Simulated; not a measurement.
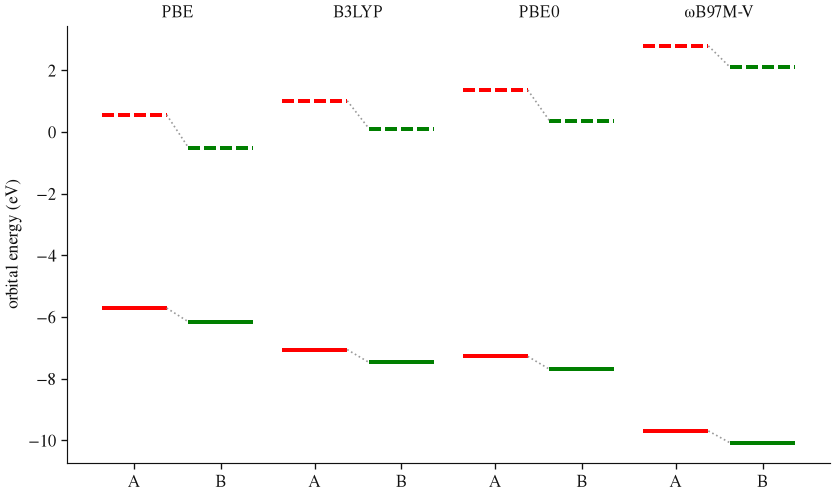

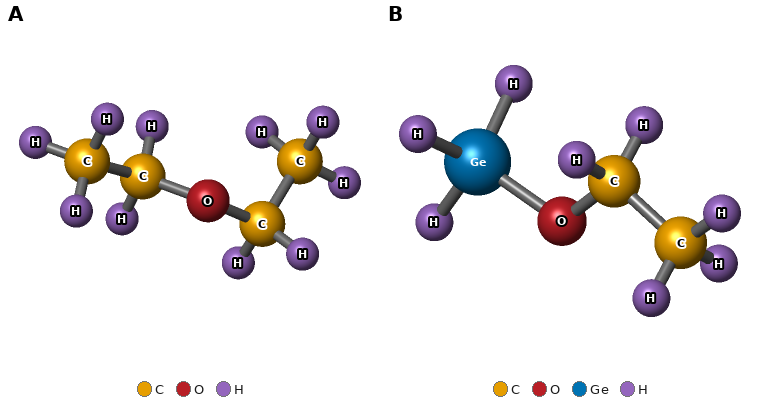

One change: A, C₄H₁₀O (SMILES CCOCC), becomes B, C₂H₈GeO (SMILES CC[O][GeH3]). C₂H₅ on O is replaced by GeH₃. HOMO (solid) and LUMO (dashed) computed in def2-TZVPP at PBE0-D4/def2-TZVP geometries, both minima by their frequencies, gas phase. Empty levels above zero depend strongly on the basis.

> What does the change do to HOMO and LUMO?

PBE: the HOMO falls by 0.44 eV, the LUMO falls by 1.06 eV, and the separation goes from 6.27 to 5.65 eV. B3LYP: the HOMO falls by 0.41 eV, the LUMO falls by 0.90 eV, and the separation goes from 8.07 to 7.58 eV. PBE0: the HOMO falls by 0.42 eV, the LUMO falls by 0.99 eV, and the separation goes from 8.64 to 8.06 eV. ωB97M-V: the HOMO falls by 0.39 eV, the LUMO falls by 0.69 eV, and the separation goes from 12.49 to 12.18 eV.

> Do the functionals agree on the effect?

They agree on the direction for both levels; the HOMO shift lies between −0.44 and −0.39 eV and the LUMO shift between −1.06 and −0.69 eV, while the separations themselves differ by up to 6.5 eV between functionals.

Note: one conformer of each flexible molecule.
